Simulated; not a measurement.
**C$_{3}$H$_{2}$F$_{4}$: density, localisation and related maps**

```yaml
atoms:
  - { symbol: F, position_ang: [-1.1002, -1.8118, -0.1937] }
  - { symbol: C, position_ang: [0.1071, -1.1352, -0.1877] }
  - { symbol: C, position_ang: [-0.0194, 0.1704, 0.4842] }
  - { symbol: F, position_ang: [-0.1464, 0.1463, 1.8160] }
  - { symbol: C, position_ang: [-0.0117, 1.3476, -0.1257] }
  - { symbol: F, position_ang: [0.0987, 1.4954, -1.4235] }
  - { symbol: F, position_ang: [-0.1028, 2.4970, 0.4853] }
  - { symbol: H, position_ang: [0.4335, -0.9983, -1.2200] }
  - { symbol: H, position_ang: [0.8299, -1.7577, 0.3481] }
```

Geometry: PBE0-D4/def2-TZVP.

These are results of RKS PBE0-D4/def2-TZVPP, not measurements.

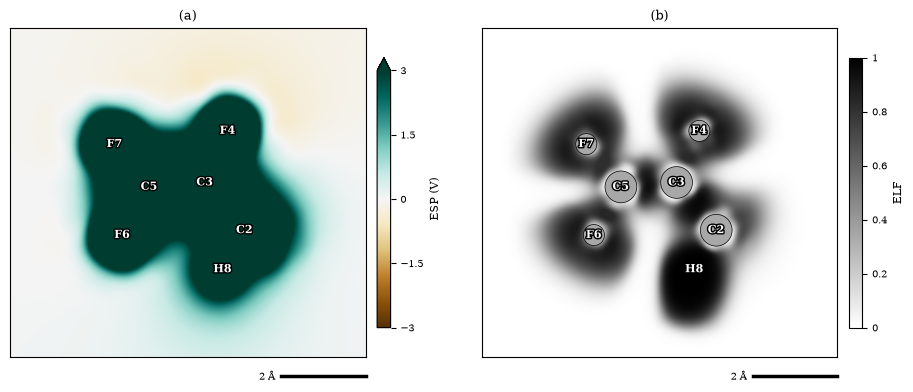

Figure 1. (a) electrostatic potential; (b) ELF on the plane of atoms F4, C3 and C5. Grey discs cover the atomic cores in the ELF map.

### What do the fields say about this system?

Atoms in the plane: C, F and H. C–F (1.31 Å): the ELF peaks at about 0.80 between the atoms; a polar covalent bond. C–C (1.33 Å): the ELF peaks at about 0.95 between the atoms; a short, multiple covalent bond. C–H (1.09 Å): the ELF climbs to about 1 towards the hydrogen, as it does in any bond to H: an ordinary covalent bond to hydrogen. C–C (1.47 Å): the ELF peaks at about 0.95 between the atoms (a covalent bond). The ELF also peaks beside F6, F7 and F4, away from the bonds: lone-pair regions. In this plane, outside the dense part of the molecule, the potential is most negative (−0.5 V) near F4.

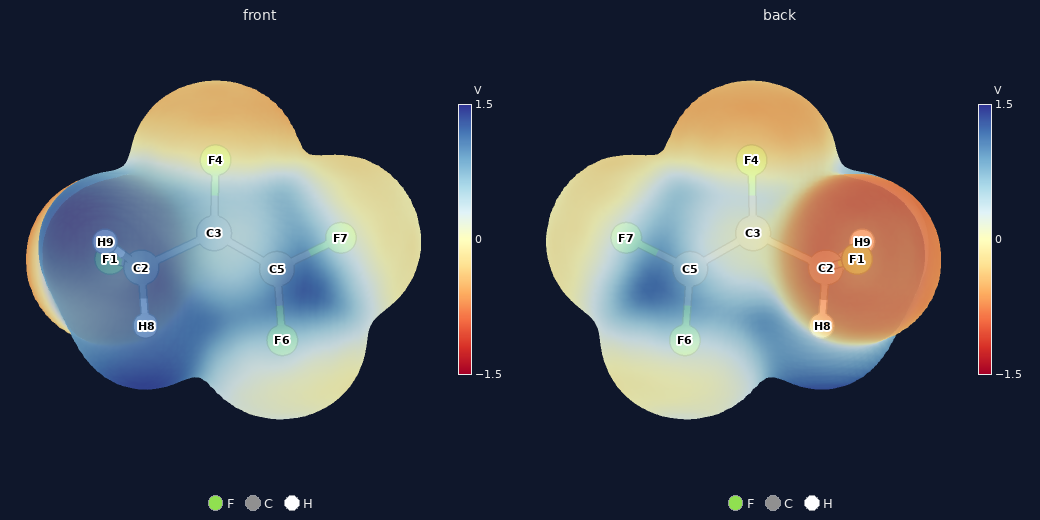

Figure 2. The molecular electrostatic potential painted on the density surface at 0.002 e/bohr³, seen from the front and from behind; red is negative and blue positive.

### Where is the surface potential most negative and most positive?

The most negative region (about −0.9 V) lies over F1, the most positive (about +1.4 V) over H8 and H9.

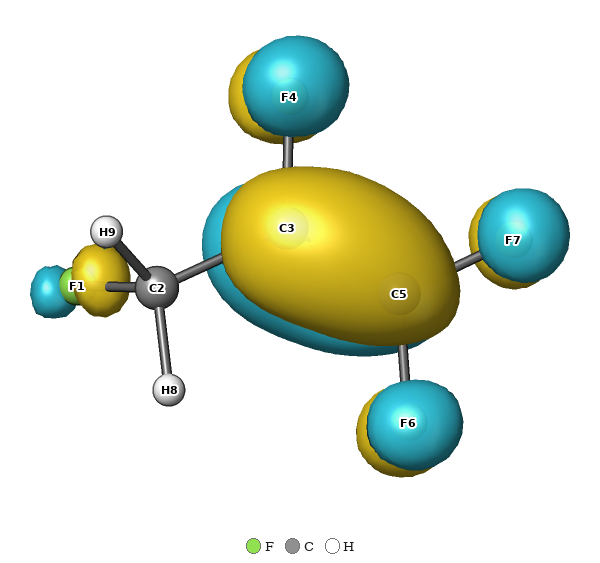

Figure 3. The HOMO at ±0.15 Å⁻³ᐟ² (yellow and cyan are the two phases), seen across its widest extent.

### What is the character of this orbital?

Its weight (Hirshfeld) is mainly on C3 (about 35 %), C5 (about 30 %), F4 (about 15 %), F7 (about 10 %) and F6 (about 10 %); π-bonding across C3–C5. Its energy is −7.77 eV.

Cost: a run of the PBE0-D4/def2-TZVPP single point behind this (9 atoms in its input) needed 2.7 s on 4 threads of Arm Neoverse V2. The command was `dft run in.yaml --threads 4 --pin off --events-out ev --progress --plain --max-ram 10444MiB`. The host was shared with other jobs. The program was a development build.
